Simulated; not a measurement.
# CCSD(T)/cc-pVDZ run of C3H8O2 (1,2-propanediol)

Aim: the energy change on altering one bond length of C3H8O2 (1,2-propanediol) at CCSD(T)/cc-pVDZ, from 2 runs. 

The results are computed with an electronic-structure code.

49 further runs of the same task are left out: 49 set aside as unsound or not needed. Runs told in other sessions of the task aren't counted.

## Step 1: The system as given

C3H8O2 has 13 atoms, charge 0, and is taken as a singlet. SMILES: `CC(O)CO`. The coordinates come from a PBE0-D4/def2-TZVP relaxation. This is one conformer, not always the lowest.

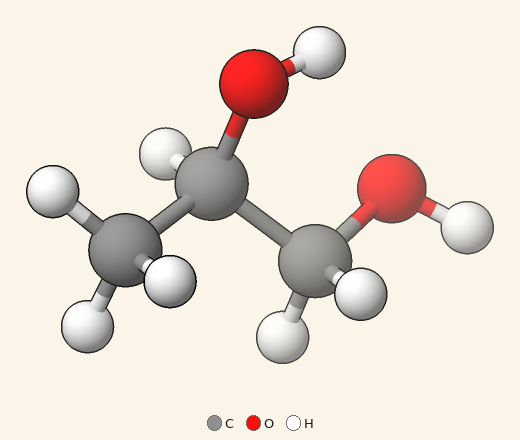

The structure, seen from a chosen angle (carbon grey, oxygen red, hydrogen white).

## Step 2: A single-point energy at CCSD(T)/cc-pVDZ

Contents of run.yaml:

```yaml
crystal:
  periodic: [false, false, false]
  atoms:
    - {symbol: C, position_ang: [-1.436080, 0.479960, 0.609470]}
    - {symbol: C, position_ang: [-0.120920, 0.522270, -0.129310]}
    - {symbol: O, position_ang: [0.781700, 1.306260, 0.620850]}
    - {symbol: C, position_ang: [0.453850, -0.861130, -0.342780]}
    - {symbol: O, position_ang: [1.701200, -0.694950, -0.995320]}
    - {symbol: H, position_ang: [-1.813330, 1.492590, 0.757890]}
    - {symbol: H, position_ang: [-1.307260, 0.018410, 1.591510]}
    - {symbol: H, position_ang: [-2.181870, -0.086910, 0.047700]}
    - {symbol: H, position_ang: [-0.271620, 0.976190, -1.121730]}
    - {symbol: H, position_ang: [1.649140, 1.172880, 0.222610]}
    - {symbol: H, position_ang: [0.582560, -1.347000, 0.633390]}
    - {symbol: H, position_ang: [-0.233470, -1.464090, -0.950720]}
    - {symbol: H, position_ang: [2.196100, -1.514510, -0.943540]}
basis:
  gaussian: {orbitals: cc-pVDZ}
scf: {omitted_lower_state_checks: [cluster_reference, increment]}
correlation: {method: ccsd_t, frozen_orbitals: {C: 1, H: 0, O: 1}}
accuracy: high
```

Run with:

```sh
$ dft run run.yaml --threads 1 --pin off --max-ram 3480MiB --events-out events.jsonl --progress --plain --runs-dir runs
```

The log of the run, shortened:

```text
Warning: RAYON_NUM_THREADS=1 ignored (pool sized by the plan → 1); use --threads N
Functional definition: HF
  name "HF"
[...]
2691 factors; integrals over basis functions are off by at most 3.6e-9 eV
[...]
mean field -7292.52683164 eV, -267.9954180104 hartree, gradient 8.7e-9 eV, S^2 0.000000; 0 other end points of the search recorded, 0 dependent functions left out
5 core orbitals not correlated: weight in the atoms' cores, before any rotation towards them, 1.000 or more for the frozen orbitals, at most 0.000 for the correlated occupied ones
reference -7292.52683164 eV, -267.9954180104 hartree; 16, 16 occupied and 89, 89 virtual orbitals, 2691 factors
second order -21.88385576 eV of doubles, -0.00000000 eV of singles
cycle   1  -22.63318026 eV  change   -7.5e-1 eV  update   9.1e-2
[...]
cycle  20  -23.26182961 eV  change   1.5e-10 eV  update   1.8e-9
perturbative correction -0.59924019 eV, -0.0220216709 hartree
Total energy: -7316.38790144 eV, -268.8722961521 hartree
Checks for a lower state left out: cluster_reference, increment
```

Wall time 62 s (1 thread of Arm Neoverse V2, shared host); peak memory 1.1 GiB.

## Step 3: The distorted shape

Contents of molecule.yaml:

```yaml
crystal:
  periodic: [false, false, false]
  atoms:
    - {symbol: C, position_ang: [-1.539054, 0.868678, -0.171510]}
    - {symbol: C, position_ang: [-0.223894, 0.910988, -0.910290]}
    - {symbol: O, position_ang: [0.678726, 1.694978, -0.160130]}
    - {symbol: C, position_ang: [0.350876, -0.472412, -1.123760]}
    - {symbol: O, position_ang: [1.598226, -0.306232, -1.776300]}
    - {symbol: H, position_ang: [-1.916304, 1.881308, -0.023090]}
    - {symbol: H, position_ang: [-1.410234, 0.407128, 0.810530]}
    - {symbol: H, position_ang: [-2.284844, 0.301808, -0.733280]}
    - {symbol: H, position_ang: [-0.374594, 1.364908, -1.902710]}
    - {symbol: H, position_ang: [1.546166, 1.561598, -0.558370]}
    - {symbol: H, position_ang: [0.582560, -1.347000, 0.633390]}
    - {symbol: H, position_ang: [-0.336444, -1.075372, -1.731700]}
    - {symbol: H, position_ang: [2.093126, -1.125792, -1.724520]}
basis:
  gaussian:
    orbitals: cc-pVDZ
total_charge: 0
correlation:
  method: ccsd_t
  frozen_orbitals: {C: 1, H: 0, O: 1}
accuracy: high
scf:
  omitted_lower_state_checks: [cluster_reference, increment]
```

Run with:

```sh
$ dft run molecule.yaml --threads 1 --pin off --max-ram 3480MiB --events-out events.jsonl --progress --plain --runs-dir runs
```

The log of the run, shortened:

```text
Warning: RAYON_NUM_THREADS=1 ignored (pool sized by the plan → 1); use --threads N
Functional definition: HF
  name "HF"
[...]
2687 factors; integrals over basis functions are off by at most 3.6e-9 eV
[...]
mean field -7288.81537975 eV, -267.8590246694 hartree, gradient 1.0e-8 eV, S^2 0.000000; 0 other end points of the search recorded, 0 dependent functions left out; unrestricted orbitals would lower it
5 core orbitals not correlated: weight in the atoms' cores, before any rotation towards them, 1.000 or more for the frozen orbitals, at most 0.000 for the correlated occupied ones
reference -7288.81537975 eV, -267.8590246694 hartree; 16, 16 occupied and 89, 89 virtual orbitals, 2687 factors
second order -22.32604646 eV of doubles, -0.00000000 eV of singles
cycle   1  -23.02170371 eV  change   -7.0e-1 eV  update   1.2e-1
[...]
cycle  25  -23.87436658 eV  change   -1.5e-9 eV  update   1.6e-9
perturbative correction -0.74214688 eV, -0.0272733947 hartree
Total energy: -7313.43189321 eV, -268.7636648534 hartree
Checks for a lower state left out: cluster_reference, increment
```

It took 67 s on 1 thread of Arm Neoverse V2, shared host; peak memory 1.1 GiB.

## Step 4: What came out

At CCSD(T)/cc-pVDZ, 5 core orbitals frozen:

```
                                                          quantity          value
                                         first shape: total energy  -268.87230 Eh
          first shape: correlation energy (5 core orbitals frozen)     -876.9 mEh
                                       first shape: (T) correction     -22.02 mEh
                                        first shape: T1 diagnostic          0.009
                                     distorted shape: total energy  -268.76366 Eh
      distorted shape: correlation energy (5 core orbitals frozen)     -904.6 mEh
                                   distorted shape: (T) correction     -27.27 mEh
                                    distorted shape: T1 diagnostic          0.015
energy change with the C4–H11 bond stretched from 1.098 to 1.976 Å       2.956 eV
```

What this shows: One bond (distorted shape) is far stretched, which a spin-restricted single reference describes badly; perturbation theory on it can break down and give far too much correlation. With the C4–H11 bond stretched from 1.098 to 1.976 Å the energy rises by 2.96 eV (68 kcal/mol). The first shape isn't relaxed at this level, so the change isn't measured from a minimum. A restricted reference can't describe the breaking bond well at this length. The triples (first shape) make up 2.5 % of the correlation energy. The restricted solution (distorted shape) is unstable to spin breaking: an unrestricted one lies lower. The triples (distorted shape) make up 3.0 % of the correlation energy.
